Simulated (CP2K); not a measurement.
# C2HF2 (SMILES [CH]=C(F)F): AM1

What is the vertical ionisation energy of C2HF2 at AM1? 

Program for the calculation: CP2K 2026.2.

5 further runs of the same task are left out: 3 that didn't finish, 2 set aside as unsound or not needed.

### Step 1. The molecule

The species is C2HF2 (5 atoms), meant as a doublet with charge 0. As SMILES, `[CH]=C(F)F`. Geometry: relaxed at PBE0-D4/def2-TZVP.

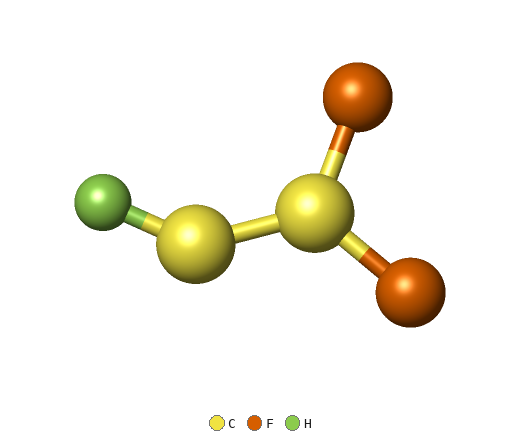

Viewed from a chosen angle; carbon yellow, fluorine orange, hydrogen green.

### Step 2. A single-point energy at AM1

Contents of run.inp:

```
&GLOBAL
   PROJECT_NAME run
   RUN_TYPE ENERGY
   PRINT_LEVEL MEDIUM
&END GLOBAL
&FORCE_EVAL
   METHOD QUICKSTEP
   &DFT
      MULTIPLICITY 2
      UKS T
      &QS
         METHOD AM1
         EPS_DEFAULT 1.0E-10
         &SE
            &COULOMB
               CUTOFF [angstrom] 50
               RC_RANGE [angstrom] 0
            &END COULOMB
            &EXCHANGE
               CUTOFF [angstrom] 50
               RC_RANGE [angstrom] 0
            &END EXCHANGE
         &END SE
      &END QS
      &POISSON
         PERIODIC NONE
         POISSON_SOLVER ANALYTIC
      &END POISSON
      &SCF
         SCF_GUESS ATOMIC
         EPS_SCF 1.0E-07
         MAX_SCF 150
         &DIAGONALIZATION
            ALGORITHM STANDARD
         &END DIAGONALIZATION
         &MIXING
            METHOD DIRECT_P_MIXING
            ALPHA 0.4
         &END MIXING
      &END SCF
      &PRINT
         &MOMENTS
            PERIODIC F
            REFERENCE COM
            MAX_MOMENT 1
         &END MOMENTS
         &MO ON
            ENERGIES T
            OCCUPATION_NUMBERS T
            NDIGITS 6
            &EACH
               QS_SCF 0
            &END EACH
            ADD_LAST NUMERIC
         &END MO
         &HIRSHFELD OFF
         &END HIRSHFELD
      &END PRINT
   &END DFT
   &SUBSYS
      &CELL
         ABC 11.7 12.9 11.5
         PERIODIC NONE
      &END CELL
      &COORD
         UNIT bohr
         C     -0.0532903     1.7247530    -0.0281569
         C      0.3091592    -0.6918287     0.2354599
         F      1.9724961    -1.7228633     1.7621696
         F     -0.9308791    -2.4815883    -0.9832245
         H     -1.2029997     3.0320656    -1.0646717
      &END COORD
      &TOPOLOGY
         &CENTER_COORDINATES
         &END CENTER_COORDINATES
      &END TOPOLOGY
   &END SUBSYS
&END FORCE_EVAL
```

Run with:

```sh
OMP_NUM_THREADS=1 cp2k.psmp -i run.inp > run.out 2>&1
```

Standard output:

```text
CP2K| version string:                                       CP2K version 2026.2
[...]
 GLOBAL| Method name                                                        CP2K
[...]
 GLOBAL| Run type                                                         ENERGY
[...]
                             - Atoms:                                          5
[...]
                             - Spherical basis functions:                     17
[...]
 Number of electrons:                                                         12
[...]
     1 P_Mix/Diag. 0.40E+00    0.0     0.36633208       -40.8988990381 -4.09E+01
[...]
    24 DIIS/Diag.  0.58E-07    0.0     0.00000007       -45.4780074723 -2.70E-13
  *** SCF run converged in    24 steps ***
  Core-core repulsion energy [eV]:                           1395.16747493353591
  Core Hamiltonian energy [eV]:                             -2040.77206325740235
  Two-electron integral energy [eV]:                        -1183.82986007021077
  Electronic energy [eV]:                                   -2632.68699329250785
  Total energy [eV]:                                        -1237.51951835897194
  Atomic reference energy [eV]:                              1236.32781548111143
  Heat of formation [kcal/mol]:                               -27.48132339365200
[...]
 SE_DIPOLE| Moment [Debye]          0.71936324      -1.01139108       0.64246786
 SE_DIPOLE| Derivative [a.u.]       0.00000000       0.00000000       0.00000000
 ENERGY| Total FORCE_EVAL ( QS ) energy [hartree]            -45.478007472258881
[...]
```

Run time: 1.1 s. Hardware: 1 thread of Intel Xeon Platinum 8375C at 2.90GHz (Ice Lake), shared host; peak memory 0.19 GiB.

### Step 3. The singlet cation at the same level

Contents of mol.inp:

```
&GLOBAL
  PROJECT_NAME mol
  RUN_TYPE ENERGY
  PRINT_LEVEL MEDIUM
&END GLOBAL
&FORCE_EVAL
  METHOD Quickstep
  &DFT
    CHARGE 1
    # Quickstep
    &QS
      METHOD AM1
      EPS_DEFAULT 1.0E-10
      &SE
        &COULOMB
          CUTOFF [angstrom] 50
          RC_RANGE [angstrom] 0
        &END COULOMB
        &EXCHANGE
          CUTOFF [angstrom] 50
          RC_RANGE [angstrom] 0
        &END EXCHANGE
      &END SE
    &END QS
    &POISSON
      PERIODIC NONE
      POISSON_SOLVER ANALYTIC
    &END POISSON
    # SCF settings
    &SCF
      SCF_GUESS ATOMIC
      EPS_SCF 1.0E-07
      MAX_SCF 150
      &DIAGONALIZATION
        ALGORITHM STANDARD
      &END DIAGONALIZATION
      &MIXING
        METHOD DIRECT_P_MIXING
        ALPHA 0.4
      &END MIXING
    &END SCF
    &PRINT
      &MOMENTS
        PERIODIC F
        REFERENCE COM
        MAX_MOMENT 1
      &END MOMENTS
      &MO ON
        ENERGIES T
        OCCUPATION_NUMBERS T
        NDIGITS 6
        &EACH
          QS_SCF 0
        &END EACH
        ADD_LAST NUMERIC
      &END MO
      &HIRSHFELD OFF
      &END HIRSHFELD
    &END PRINT
  &END DFT
  &SUBSYS
    # box in angstrom
    &CELL
      ABC 11.7 12.9 11.5
      PERIODIC NONE
    &END CELL
    &COORD
      UNIT bohr
      C     -0.0532903     1.7247530    -0.0281569
      C      0.3091592    -0.6918287     0.2354599
      F      1.9724961    -1.7228633     1.7621696
      F     -0.9308791    -2.4815883    -0.9832245
      H     -1.2029997     3.0320656    -1.0646717
    &END COORD
    &TOPOLOGY
      &CENTER_COORDINATES
      &END CENTER_COORDINATES
    &END TOPOLOGY
  &END SUBSYS
&END FORCE_EVAL
```

Run with:

```sh
OMP_NUM_THREADS=1 cp2k.psmp -i mol.inp -o mol.out
```

Standard output:

```text
CP2K| version string:                                       CP2K version 2026.2
[...]
 GLOBAL| Method name                                                        CP2K
[...]
 GLOBAL| Run type                                                         ENERGY
[...]
                             - Atoms:                                          5
[...]
                             - Spherical basis functions:                     17
[...]
 Number of electrons:                                                         22
[...]
     1 P_Mix/Diag. 0.40E+00    0.0     0.70498898       -40.2191007397 -4.02E+01
[...]
    20 DIIS/Diag.  0.52E-07    0.0     0.00000007       -45.0722434940 -7.11E-15
  *** SCF run converged in    20 steps ***
  Core-core repulsion energy [eV]:                           1395.16747493353591
  Core Hamiltonian energy [eV]:                             -1989.65825710289778
  Two-electron integral energy [eV]:                        -1263.97467364563090
  Electronic energy [eV]:                                   -2621.64559392571346
  Total energy [eV]:                                        -1226.47811899217731
  Atomic reference energy [eV]:                              1236.32781548111143
  Heat of formation [kcal/mol]:                               227.13941500896649
[...]
 SE_DIPOLE| Moment [Debye]          1.21194567      -5.43498631       0.96493742
 SE_DIPOLE| Derivative [a.u.]       0.00000000       0.00000000       0.00000000
 ENERGY| Total FORCE_EVAL ( QS ) energy [hartree]            -45.072243494028342
[...]
```

It took 1.1 s on 1 thread of Intel Xeon Platinum 8375C at 2.90GHz (Ice Lake), shared host; peak memory 0.19 GiB.

### Step 4. Outcome

Level: AM1.

| quantity | value |
| --- | --- |
| doublet C2HF2: total energy | -45.47801 Eh |
| doublet C2HF2: dipole moment | 1.40 D |
| doublet C2HF2: HOMO energy (highest over α and β) | -10.40 eV |
| doublet C2HF2: heat of formation | -27.5 kcal/mol |
| singlet cation: total energy | -45.07224 Eh |
| singlet cation: HOMO energy | -18.26 eV |
| singlet cation: heat of formation | 227.1 kcal/mol |
| vertical ionisation energy (to the singlet cation) | 11.041 eV |

**Reading.** The vertical ionisation energy comes to 11.04 eV (1065 kJ/mol). Only the singlet of the ionised species was computed; a triplet could lie lower.
